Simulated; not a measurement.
## Electronic structure of CH5F3GaN in real space

```yaml
atoms:
  - { symbol: C, position_ang: [-0.0233, -1.1144, 0.8483] }
  - { symbol: N, position_ang: [0.6555, -0.2970, -0.1767] }
  - { symbol: Ga, position_ang: [-0.4489, 1.3295, -0.7178] }
  - { symbol: F, position_ang: [-1.9054, 0.5359, -1.3044] }
  - { symbol: F, position_ang: [0.5888, 2.0791, -1.9208] }
  - { symbol: F, position_ang: [-0.5851, 2.1432, 0.8362] }
  - { symbol: H, position_ang: [0.5746, -1.9817, 1.1312] }
  - { symbol: H, position_ang: [-0.9825, -1.4415, 0.4499] }
  - { symbol: H, position_ang: [-0.2058, -0.4912, 1.7223] }
  - { symbol: H, position_ang: [1.5561, 0.0286, 0.1624] }
  - { symbol: H, position_ang: [0.8410, -0.8475, -1.0101] }
```

Geometry: PBE0-D4/def2-TZVP.

Method: RKS PBE0-D4/def2-TZVPP.

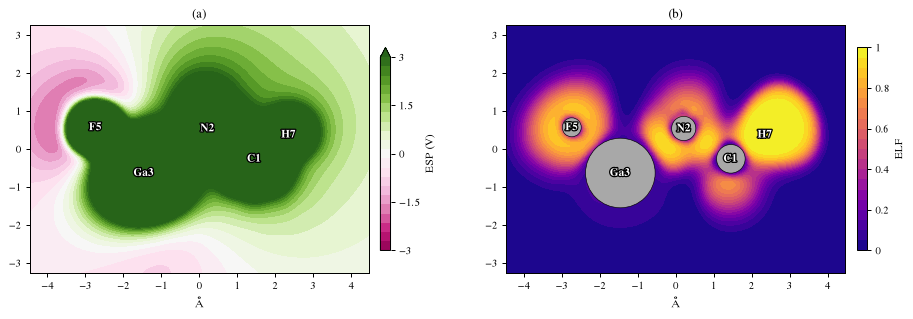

Figure 1. (a) electrostatic potential; (b) electron localisation function on the plane of atoms N2, Ga3 and F5. Grey discs cover the atomic cores in the ELF map.

**Read the bonding off the picture.**

- The section cuts through C, N, Ga, F and H sites.
- C–N (1.48 Å): the ELF peaks at about 0.90 between the atoms (localised, covalent bonding).
- Ga–F (1.76 Å): the ELF peaks at about 0.80 in the valence shell of F, 0.5 Å from its nucleus, and is about 0.15 at the midpoint.
- Ga–N (2.04 Å): the ELF peaks at about 0.95 in the valence shell of N, 0.7 Å from its nucleus, and is about 0.40 at the midpoint.
- C–H (1.09 Å): the ELF climbs to about 1 towards the hydrogen, as it does in any bond to H (an ordinary covalent bond to hydrogen).
- The ELF also peaks beside F5, away from the bonds: lone-pair regions.
- In this plane, outside the dense part of the molecule, the potential is most negative (−1.8 V) near F5.

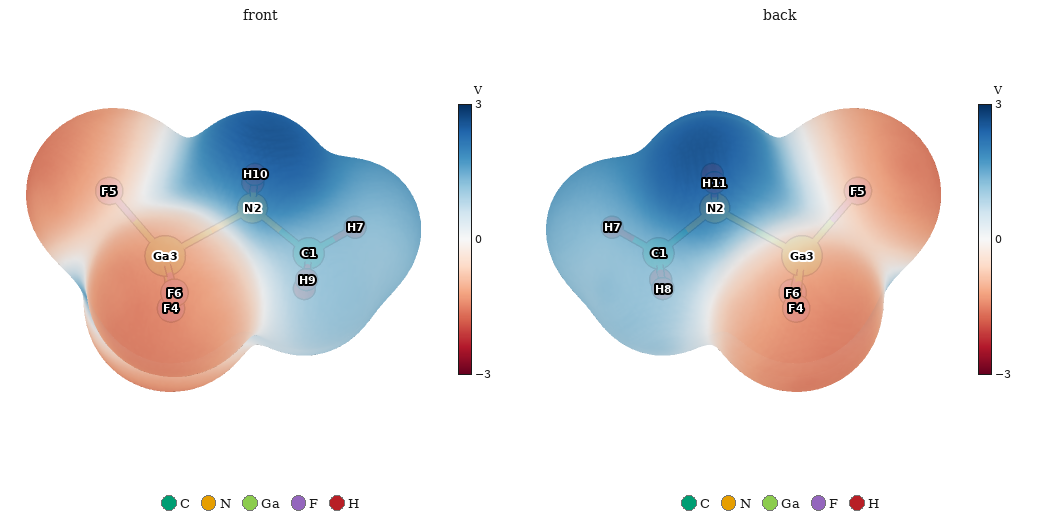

Figure 2. The molecular electrostatic potential painted on the density surface at 0.001 e/bohr³, seen from the front and from behind; the colour scale runs from red (negative) to blue (positive).

**Describe the electrostatic potential map.**

The most negative region (about −1.5 V, or −35 kcal/mol for a unit charge) lies over F4, F5 and F6, the most positive (about +2.5 V, or +58 kcal/mol for a unit charge) over H10 and H11.

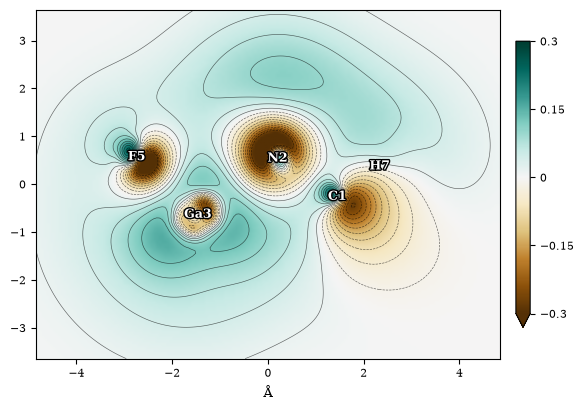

Figure 3. The LUMO on the plane of atoms N2, Ga3 and F5 (values in Å⁻³ᐟ²; the overall sign is arbitrary).

**Describe this orbital and give its energy.**

It lies mainly on Ga3 (about 25 %), H10 (about 15 %), H11 (about 15 %), N2 (about 10 %) and C1 (about 10 %). Its energy is −0.52 eV.

Run time: the PBE0-D4/def2-TZVPP single point behind this (11 atoms in its input) needed 3.5 s of wall time on 4 threads of Arm Neoverse V2. The command was `dft run in.yaml --threads 4 --pin off --events-out ev --progress --plain --max-ram 11315MiB`. The host was shared, so the time is rough. The program was a development build.
